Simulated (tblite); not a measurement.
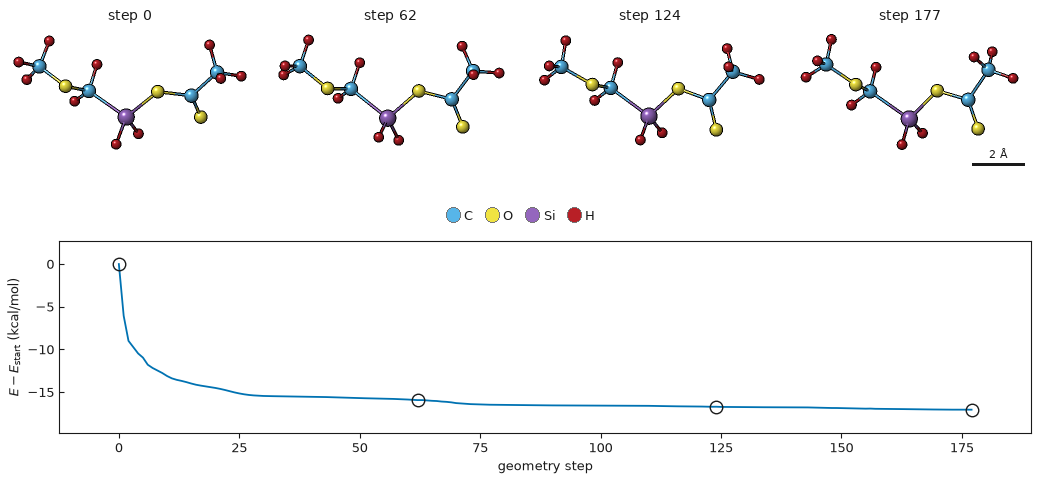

Frames of a relaxation of C4H10O3Si, marked on the history of the run. A ball-and-stick model, seen at a tilt.

The calculation used tblite, GFN2-xTB geometry optimisation, gas phase. 

### What happens along the run?

After 177 geometry steps the energy has fallen by 17.0 kcal/mol. An H atom moves most after the best rigid fit: 1.36 Å. Largest moves by element: H 1.36 Å, O 1.12 Å, Si 0.54 Å, C 0.46 Å. Among the contacts that change: O–Si 1.741 → 1.657 Å, C–O 1.389 → 1.331 Å, C–O 1.256 → 1.200 Å, C–Si 1.850 → 1.901 Å. Among the angles between lasting bonds that change: C–Si–O 110.8° → 102.4°, O–C–Si 113.5° → 106.0°, C–O–C 107.3° → 113.3°. Among other motions, groups turn about O–Si by about 50°. From step 0 to 62: an O atom moves most (0.69 Å), energy −15.9 kcal/mol. From step 62 to 124: an O atom moves most (0.55 Å), energy −0.77 kcal/mol. From step 124 to 177: an H atom moves most (0.70 Å), energy −0.35 kcal/mol.

Timing: a run of the GFN2-xTB geometry optimisation behind this (18 atoms in its input) took 1.1 s on one thread of Arm Neoverse V2, with a peak memory of 0.18 GiB. The host was shared with other jobs, which can slow a run.
